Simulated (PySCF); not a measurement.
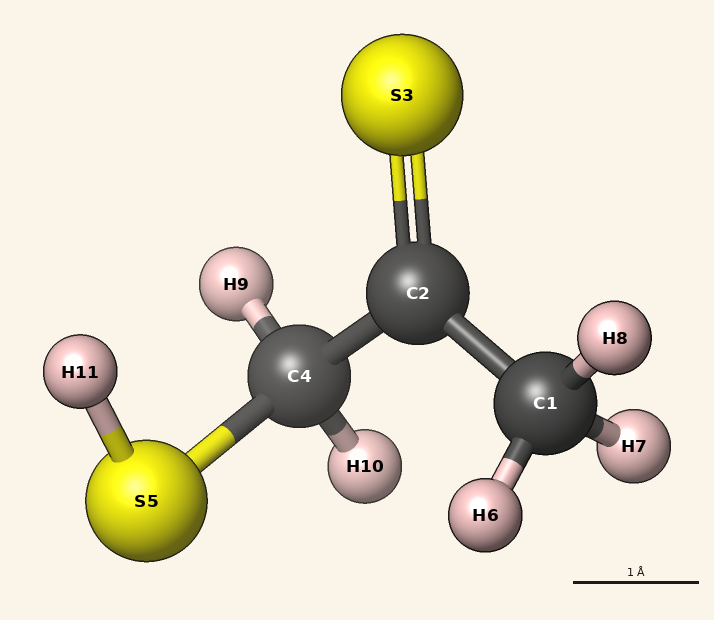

The view is orthographic, and the bar gives the scale. The geometry was computed by an optimisation with PBE0-D3(BJ)/def2-SVP. No frequency run is at hand to confirm it as a minimum.

Write Cartesian coordinates in Å in the frame of the picture: x to the right, y up, z towards the viewer, origin at the mean of the atomic positions.

```xyz
11
C3H6S2
C    1.30  -0.25   0.66
C    0.27   0.63   0.02
S    0.14   2.22   0.34
C   -0.68  -0.04  -0.93
S   -1.91  -1.04  -0.02
H    0.81  -1.15   1.07
H    2.01  -0.60  -0.12
H    1.85   0.27   1.44
H   -1.19   0.71  -1.56
H   -0.16  -0.76  -1.57
H   -2.44   0.00   0.66
```

Cost: the PBE0-D3(BJ)/def2-SVP geometry optimisation behind this (11 atoms in its input) took 17 s on one thread (processor not recorded).
